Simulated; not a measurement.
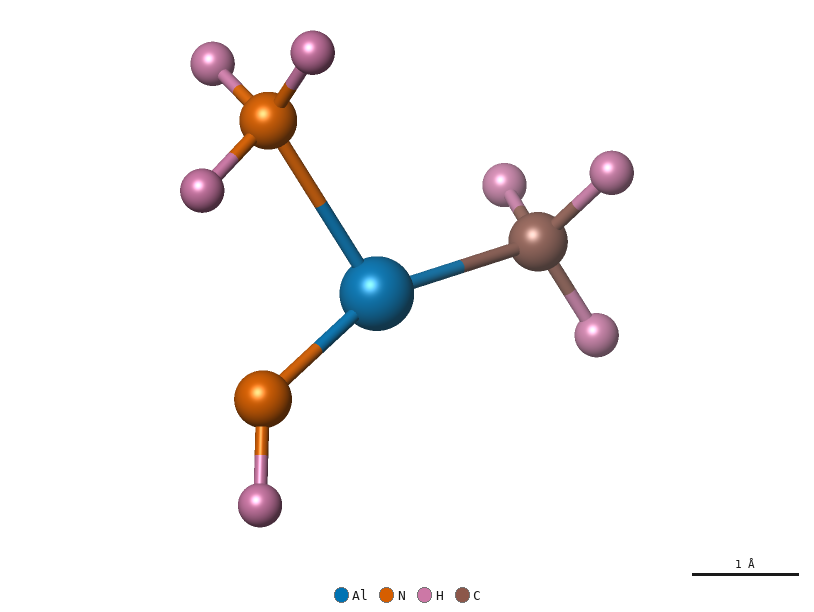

A ball-and-stick model of a molecule. Every bond is drawn as one stick, whatever its order.

The computed structure is the end point of a PBE0-D4/def2-TZVP optimisation.

**Which formula does it have?**

CH₇AlN₂, 11 atoms: 1 carbon, 7 hydrogen, 1 aluminium and 2 nitrogen.

**What is the point group of this geometry?**

Cs.

The parts below concern this one geometry. Atoms keep their numbers from picture to picture.

## Geometry

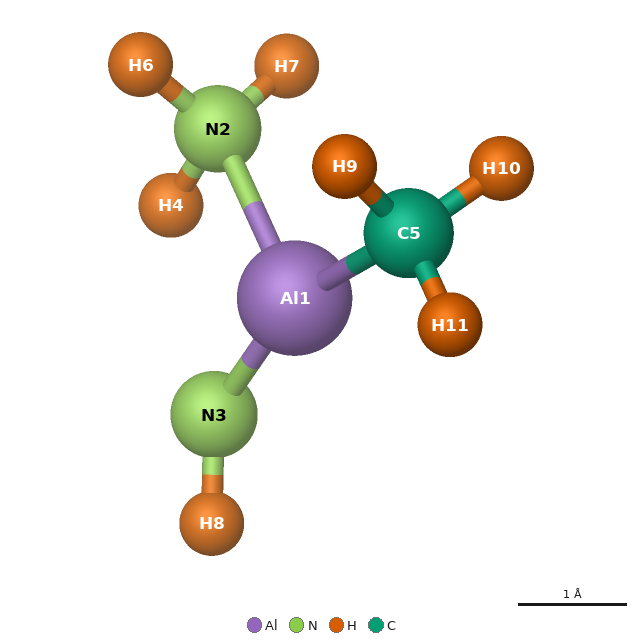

Give these bond angles: N2–Al1–N3, N2–Al1–C5, N3–Al1–C5, Al1–N2–H4, Al1–N2–H6, Al1–N3–H8, Al1–C5–H9, Al1–C5–H11.

```csv
angle,degrees
N2–Al1–N3,90.4
N2–Al1–C5,111.2
N3–Al1–C5,158.3
Al1–N2–H4,86.0
Al1–N2–H6,119.7
Al1–N3–H8,130.9
Al1–C5–H9,111.5
Al1–C5–H11,111.2
```

## Electronic properties

Method: RKS PBE0-D4/def2-TZVP.

**Estimate the dipole moment.**

5.06 D.

**What is the dispersion correction?**

−14.3 kJ/mol.

## Vibrations

Harmonic vibrations computed with RKS PBE0-D4/def2-TZVP at a stationary point of the same level.

**How many vibrational modes are there, and where do they lie?**

27 modes: 81, 152, 164, 239, 248, 440, 530, 551, 617, 628, 671, 694, 745, 1009, 1194, 1216, 1441, 1446, 1623, 1638, 3037, 3113, 3131, 3229, 3550, 3617, 3643 cm⁻¹.

## Charges

The questions are on Mulliken charges. Level of theory: RKS PBE0-D4/def2-TZVP.

**Which atom carries the highest charge (most positive or least negative)?**

Al1 (0.37 e).

**And the lowest?**

N3 (−0.72 e).

Give the Mulliken charges atom by atom.

```
atom  value (e)
 Al1       0.37
  N2      −0.54
  N3      −0.72
  H4       0.32
  C5      −0.58
  H6       0.27
  H7       0.27
  H8       0.19
  H9       0.14
 H10       0.14
 H11       0.16
```

Mulliken values depend strongly on the basis set and can even reverse the polarity of a bond.

Wall time of the runs with 11 atoms in the input: PBE0-D4/def2-TZVP, 65 s; PBE0-D4/def2-TZVP vibrational analysis, 3.5 min. They ran on 4 threads of Intel Xeon at 2.5 GHz. Launch command: `dft run in.yaml --threads 4 --pin off --events-out ev --progress --plain --max-ram 9574MiB`. This isn't a like-for-like benchmark. The hosts were shared, so the times are rough. The program was a development build.
